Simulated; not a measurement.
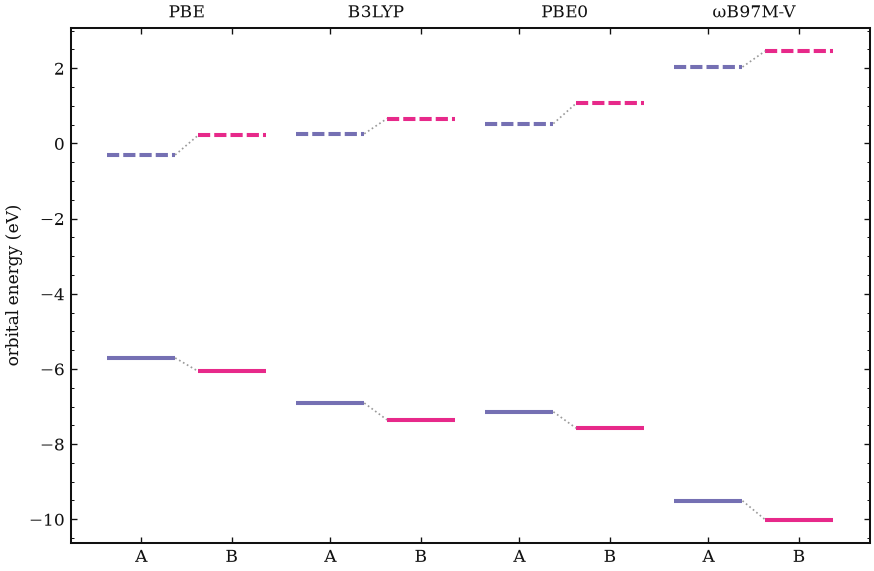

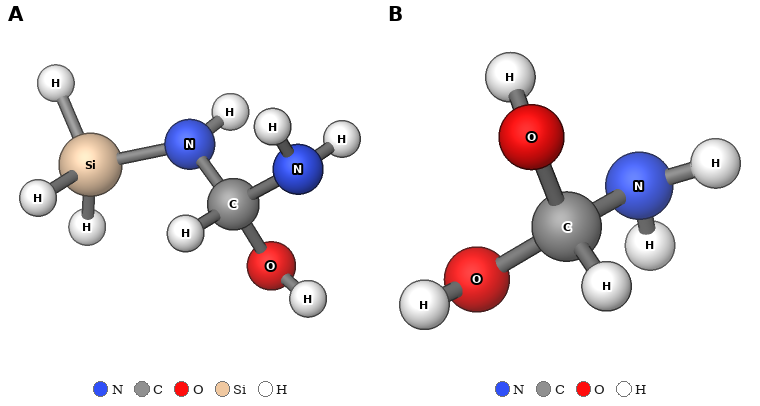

One change: A, CH₈N₂OSi (SMILES N[C@H](O)N[SiH3]), becomes B, CH₅NO₂ (SMILES NC(O)O). SiNH₄ (bound through N) on C is replaced by OH. HOMO (solid) and LUMO (dashed) computed in def2-TZVPP at PBE0-D4/def2-TZVP geometries, both minima by their frequencies, gas phase. Empty levels above zero depend strongly on the basis.

**What does the change do to HOMO and LUMO?**

PBE: the HOMO falls by 0.35 eV, the LUMO rises by 0.52 eV, and the separation goes from 5.40 to 6.27 eV. B3LYP: the HOMO falls by 0.45 eV, the LUMO rises by 0.40 eV, and the separation goes from 7.17 to 8.02 eV. PBE0: the HOMO falls by 0.43 eV, the LUMO rises by 0.54 eV, and the separation goes from 7.67 to 8.64 eV. ωB97M-V: the HOMO falls by 0.50 eV, the LUMO rises by 0.42 eV, and the separation goes from 11.54 to 12.47 eV.

**Do the functionals agree on the effect?**

They agree on the direction for both levels; the HOMO shift lies between −0.50 and −0.35 eV and the LUMO shift between 0.40 and 0.54 eV, while the separations themselves differ by up to 6.2 eV between functionals.

Caveats: one conformer of each flexible molecule.
